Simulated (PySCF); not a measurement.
Run report: C2H4O2Si, spin–spin coupling calculation

- system: C2H4O2Si, SMILES O=C[SiH2]C=O
- method: OPBE/def2-SVPD indirect spin-spin coupling, non-relativistic, gas phase (PySCF 2.14.0)

The geometry comes from this level: GFN2-xTB. It belongs to a series of runs on one base structure; here: OPBE/def2-SVPD; grid level 4. Figures and captions count atoms from 1; the log counts them from 0 in places.

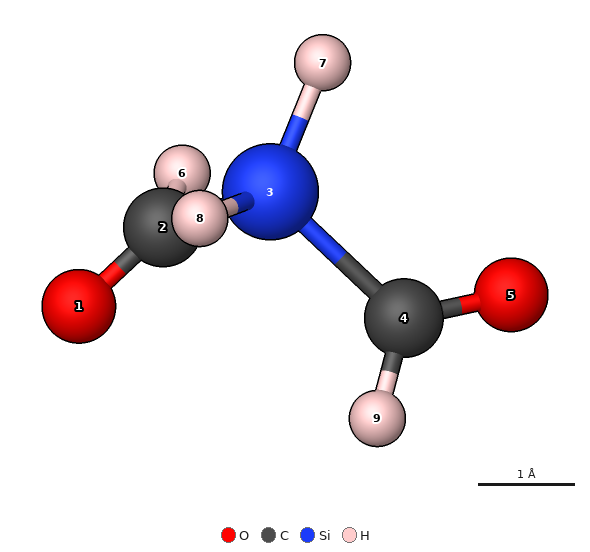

The structure (ball-and-stick view, seen at a tilt; atoms are numbered from 1 in the order of the input). Bond lengths as drawn: C–H 1.11 Å, C–O 1.20 Å, C–Si 1.92 to 1.93 Å and H–Si 1.46 Å.

### Input file
```
{"job": {"kind": "j", "xc": "OPBE", "basis": "def2-SVPD", "grid": 4}, "charge": 0, "multiplicity": 1}
O     -1.789589    -1.274351     0.904600
C     -1.398723    -0.680626    -0.066197
Si    -0.148662     0.781005     0.023544
C      1.554727    -0.113536     0.019127
O      2.294542    -0.152527    -0.928600
H     -1.749126    -0.994709    -1.072652
H     -0.300982     1.609435    -1.166519
H     -0.291626     1.465750     1.303521
H      1.843001    -0.634448     0.957997
```

The first line tells a small driver script what to run in PySCF; the rest is the geometry in Å.

Hardware: 1 CPU thread, shared host.

Launched with:
```bash
OMP_NUM_THREADS=1 python <driver script> task.json out
```

### What the program printed
```
coarse grid: 8448 points
cycle   1  E = -517.8257797517  dE =  5.668e-01  |g| = 9.452e-01  |ddm| = 3.737e+00
cycle   2  E = -515.9736333016  dE =  1.852e+00  |g| = 2.987e+00  |ddm| = 5.126e+00
cycle   3  E = -518.0105664102  dE = -2.037e+00  |g| = 1.032e-01  |ddm| = 4.570e+00
cycle   4  E = -518.0116210198  dE = -1.055e-03  |g| = 9.595e-02  |ddm| = 2.739e-01
cycle   5  E = -518.0133512864  dE = -1.730e-03  |g| = 5.917e-02  |ddm| = 1.579e-01
cycle   6  E = -518.0141555117  dE = -8.042e-04  |g| = 1.379e-02  |ddm| = 6.747e-02
cycle   7  E = -518.0141973068  dE = -4.180e-05  |g| = 4.396e-03  |ddm| = 1.840e-02
cycle   8  E = -518.0142026210  dE = -5.314e-06  |g| = 1.321e-03  |ddm| = 7.451e-03
final grid: 205488 points
cycle   9  E = -518.1092350863  dE =  2.008e-04  |g| = 4.003e-02  |ddm| = 1.489e-01
cycle  10  E = -518.1065307907  dE =  2.704e-03  |g| = 1.216e-01  |ddm| = 1.165e-01
cycle  11  E = -518.1095463915  dE = -3.016e-03  |g| = 2.948e-03  |ddm| = 9.164e-02
cycle  12  E = -518.1095486139  dE = -2.222e-06  |g| = 1.123e-03  |ddm| = 5.159e-03
cycle  13  E = -518.1095490453  dE = -4.315e-07  |g| = 3.007e-04  |ddm| = 2.199e-03
cycle  14  E = -518.1095490643  dE = -1.900e-08  |g| = 2.044e-04  |ddm| = 5.740e-04
cycle  15  E = -518.1095490728  dE = -8.483e-09  |g| = 3.575e-05  |ddm| = 1.744e-04
cycle  16  E = -518.1095490731  dE = -3.181e-10  |g| = 3.702e-06  |ddm| = 5.178e-05
```

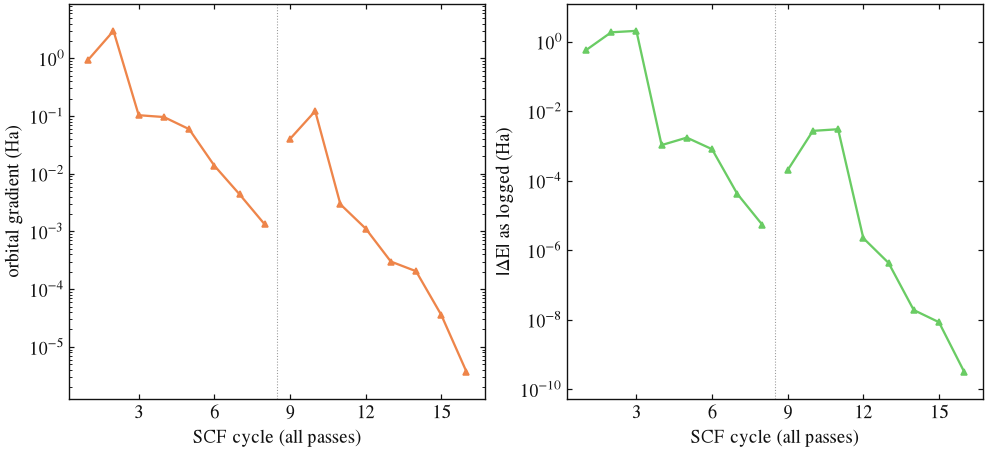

Convergence of the self-consistent field: orbital gradient and size of the energy change against the SCF cycle. The dotted line marks the change from a coarse to the final integration grid. The first 8 cycles use a coarse grid, the final grid takes over at cycle 9, and the field converges after 16 cycles in all.

```
converged SCF energy = -518.1095490731

Indirect spin-spin couplings (Hz)
  i      j    bonds     total        FC       PSO       DSO        SD
  0 O    1 C    1     28.570     7.195    21.321    -0.048     0.101
  0 O    2 Si   2      6.143     5.364    -0.098    -0.023     0.901
  0 O    3 C    3     -3.498    -2.041    -0.557     0.003    -0.903
  0 O    4 O    4      3.439     0.636     0.674    -0.018     2.147
  0 O    5 H    2     -0.122    -3.594     3.862     0.384    -0.775
  0 O    6 H    3     -2.122    -2.805     0.437     0.259    -0.012
  0 O    7 H    3     -1.569    -1.663     0.148     0.040    -0.094
  0 O    8 H    4     -1.154    -0.973    -0.234    -0.006     0.059
  1 C    2 Si   1    -54.609   -55.078     1.598    -0.111    -1.019
  1 C    3 C    2     -2.226    -2.545     0.157     0.054     0.109
  1 C    4 O    3     -3.639    -2.246    -0.506     0.014    -0.901
  1 C    5 H    1    184.500   184.531    -1.314     0.981     0.303
  1 C    6 H    2      3.159     3.464    -0.259    -0.079     0.033
  1 C    7 H    2     -5.131    -4.882    -0.132    -0.152     0.035
  1 C    8 H    3     -1.799    -1.840     0.088     0.005    -0.052
  2 Si   3 C    1    -55.615   -56.263     1.748    -0.112    -0.988
  2 Si   4 O    2      5.971     5.566    -0.370    -0.024     0.799
  2 Si   5 H    2    -33.771   -34.170     0.188     0.143     0.068
  2 Si   6 H    1   -171.266  -171.644     0.813    -0.243    -0.192
  2 Si   7 H    1   -171.737  -172.155     0.826    -0.245    -0.163
  2 Si   8 H    2    -33.573   -33.961     0.175     0.133     0.080
  3 C    4 O    1     28.490     7.362    21.151    -0.048     0.023
  3 C    5 H    3     -1.349    -1.349     0.124    -0.068    -0.057
  3 C    6 H    2     -3.542    -3.261    -0.135    -0.174     0.028
  3 C    7 H    2      0.560     0.823    -0.241    -0.061     0.039
  3 C    8 H    1    183.575   183.578    -1.297     0.990     0.304
  4 O    5 H    4     -1.250    -1.137    -0.240     0.059     0.069
  4 O    6 H    3     -1.026    -1.063     0.126     0.036    -0.125
  4 O    7 H    3     -2.232    -2.803     0.389     0.237    -0.055
  4 O    8 H    2      0.094    -3.316     3.792     0.383    -0.765
  5 H    6 H    3     -2.336    -2.465     0.030     0.034     0.065
  5 H    7 H    3     -0.713     0.510     0.947    -2.145    -0.025
  5 H    8 H    4     -1.521    -1.188     0.682    -1.005    -0.010
  6 H    7 H    2      4.486     6.405     0.610    -2.561     0.033
  6 H    8 H    3      0.865     2.175     0.982    -2.272    -0.020
  7 H    8 H    3     -2.986    -3.032     0.092    -0.094     0.047
```

### Results in brief

```tsv
quantity	value
outcome	converged
total energy	−518.109549 hartree
HOMO	−5.76 eV
LUMO	−3.44 eV
dipole moment	1.40 D
wall time	24 s
peak memory	0.51 GiB
```

### Remarks

Settings chosen away from the usual ones: OPBE/def2-SVPD; grid level 4.

Hardware used: one thread of Arm Neoverse V2. The machine was shared with other jobs.
